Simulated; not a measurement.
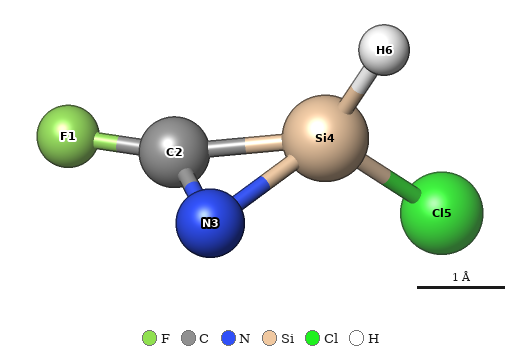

Fig. 1: The structure (ball-and-stick view, seen at a tilt; atoms are numbered from 1 in the order of the input). Bond lengths as drawn: Cl–Si 2.05 Å, C–F 1.32 Å, C–N 1.28 Å, C–Si 1.77 Å, H–Si 1.47 Å and N–Si 1.80 Å.

Frequency calculation of CHClFNSi

- system: CHClFNSi
- method: B3LYP/6-31G*, RKS

The geometry was optimised with B3LYP/6-31G*. Figures and captions count atoms from 1; the log counts them from 0 in places.

### The input
```yaml
crystal:
  periodic: [false, false, false]
  atoms:
    - {symbol: F, position_ang: [0.149180, -2.297882, -0.644009]}
    - {symbol: C, position_ang: [0.227756, -1.049491, -0.210874]}
    - {symbol: "N", position_ang: [1.259563, -0.399131, 0.168670]}
    - {symbol: Si, position_ang: [-0.239583, 0.595334, 0.238679]}
    - {symbol: Cl, position_ang: [-0.536612, 2.094640, -1.129551]}
    - {symbol: H, position_ang: [-0.818303, 0.992630, 1.530986]}
basis:
  gaussian:
    orbitals: "6-31G*"
hamiltonian:
  xc: {name: B3LYP}
phonons:
  temperatures: {t_min: 298.15, t_max: 298.15, t_step: 1}
```

Command:
```bash
dft run molecule.yaml --threads 1 --pin off --max-ram 3480MiB --events-out events.jsonl --progress --plain --runs-dir runs
```

### What the program printed
```
Functional definition: B3LYP
  name "B3LYP"
  parameter a0 = 0.2
  parameter ax = 0.72
  parameter ac = 0.81
  exchange = (1 - a0 - ax)*slater_x + ax*b88_x + a0*exact_x
  correlation = (1 - ac)*vwn_rpa_c + ac*lyp_c
853 factors; integrals over basis functions are off by at most 5.0e-4 eV
mean field evaluation 1: about -25654.0829 eV, gradient 5.1e1 eV
mean field evaluation 2: about -25630.8443 eV, gradient 1.0e2 eV
mean field evaluation 4: about -25659.5615 eV, gradient 6.6e0 eV
mean field evaluation 8: about -25659.6593 eV, gradient 5.1e-1 eV
mean field evaluation 16: about -25659.6599 eV, gradient 3.1e-5 eV
mean field -25659.65988366 eV, -942.9751079822 hartree, gradient 3.1e-5 eV, S^2 0.000000; 0 other end points of the search recorded, 0 dependent functions left out
the calculation of the forces begins
reference -25659.66009147 eV, -942.9751156194 hartree; 27, 27 occupied and 58, 58 virtual orbitals, 853 factors
these checks for a lower state are left out or cut short: stability, starts, cluster_reference, orbital_swaps, neighbouring_geometries, increment
853 factors; integrals over basis functions are off by at most 5.0e-4 eV
mean field -25659.65986890 eV, -942.9751074400 hartree, gradient 1.0e-6 eV, S^2 0.000000; 0 other end points of the search recorded, 0 dependent functions left out
[... from here on the field's lines of each further geometry are left out, up to the last ...]
the calculation of the forces begins
reference -25659.66004278 eV, -942.9751138300 hartree; 27, 27 occupied and 58, 58 virtual orbitals, 853 factors
these checks for a lower state are left out or cut short: stability, starts, cluster_reference, orbital_swaps, neighbouring_geometries, increment
853 factors; integrals over basis functions are off by at most 5.0e-4 eV
mean field -25659.65983514 eV, -942.9751061993 hartree, gradient 7.9e-7 eV, S^2 0.000000; 0 other end points of the search recorded, 0 dependent functions left out
the calculation of the forces begins
reference -25659.66004294 eV, -942.9751138356 hartree; 27, 27 occupied and 58, 58 virtual orbitals, 853 factors
Total energy: -25659.66009147 eV, -942.9751156194 hartree
Atom 0 at     0.149180    -2.297882    -0.644009 Å, force    -0.000032    -0.000202     0.000031 eV/Å
Atom 1 at     0.227756    -1.049491    -0.210874 Å, force    -0.000135    -0.000001    -0.000187 eV/Å
Atom 2 at     1.259563    -0.399131     0.168670 Å, force     0.000041     0.000346     0.000050 eV/Å
Atom 3 at    -0.239583     0.595334     0.238679 Å, force    -0.000022    -0.000241     0.000297 eV/Å
Atom 4 at    -0.536612     2.094640    -1.129551 Å, force     0.000073     0.000110    -0.000097 eV/Å
Atom 5 at    -0.818303     0.992630     1.530986 Å, force     0.000075    -0.000012    -0.000094 eV/Å
Dipole moment:    -0.366146     0.126198     0.213590 e Å
Vibrations: 140.04 225.12 360.38 428.04 528.55 582.40 720.74 752.55 849.74 1296.93 1668.16 2334.54 cm⁻¹, zero-point energy 0.612928 eV
```

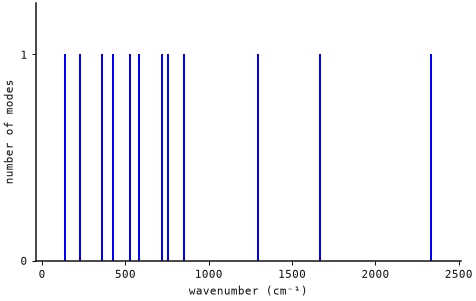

Fig. 2: Harmonic vibrational wavenumbers from the force constants; neighbouring modes closer than 10 cm⁻¹ are counted in one stick. 12 modes from 140 to 2335 cm⁻¹, none imaginary.

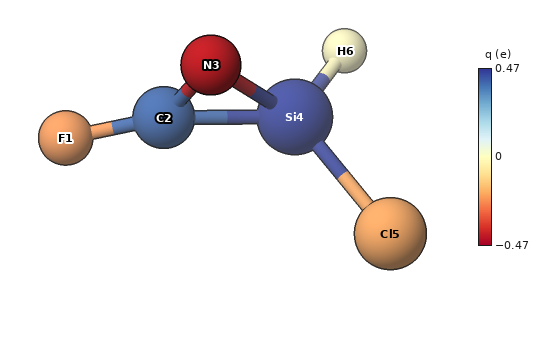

Fig. 3: Mulliken charges, as the colour of each atom (ball-and-stick view, seen at a tilt; atoms are numbered from 1 in the order of the input; Mulliken charges depend strongly on the basis). By element: F −0.22, C +0.39, N −0.41, Si +0.45, Cl −0.20 and H −0.02 e.

### Results in brief

```csv
quantity,value
outcome,converged
total energy,−942.975116 hartree
basis functions,85
largest force,0.000 eV/Å
zero-point energy,0.022525 hartree
dipole moment,2.12 D
"wavenumbers, lowest and highest",140 and 2335 cm⁻¹
hardware,"1 thread of Arm Neoverse V2, 24 GiB of memory available, shared host"
wall time,74 s
peak memory,0.16 GiB
```
